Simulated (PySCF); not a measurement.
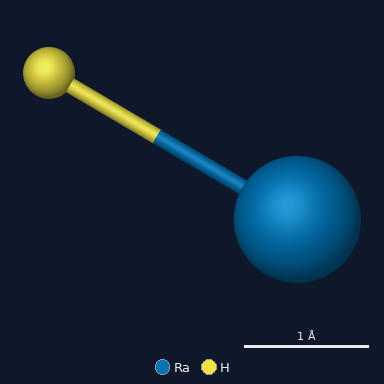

A diatomic species, drawn at its PBE/cc-pVTZ-DK/X2C (UKS) bond length. The species is neutral and a spin doublet. Singly occupied orbitals: σ↑. Program: PySCF 2.14.0; spin-free X2C-1e, Gaussian nucleus.

Give the equilibrium distance, the harmonic wavenumber and the dissociation energy to ground-configuration atoms with CCSD/cc-pVTZ-DK/X2C (UHF); PBE/cc-pVTZ-DK/X2C (UKS); PBE0/cc-pVTZ-DK/X2C (UKS); TPSSh/cc-pVTZ-DK/X2C (UKS).

The species is RaH.

| level | r_e (Å) | ω_e (cm⁻¹) | D_e (eV) |
| --- | --- | --- | --- |
| CCSD/cc-pVTZ-DK/X2C (UHF) | 2.333 | 1110 | 1.65 |
| PBE/cc-pVTZ-DK/X2C (UKS) | 2.329 | 1074 | 1.73 |
| PBE0/cc-pVTZ-DK/X2C (UKS) | 2.329 | 1111 | 1.72 |
| TPSSh/cc-pVTZ-DK/X2C (UKS) | 2.324 | 1112 | 2.01 |
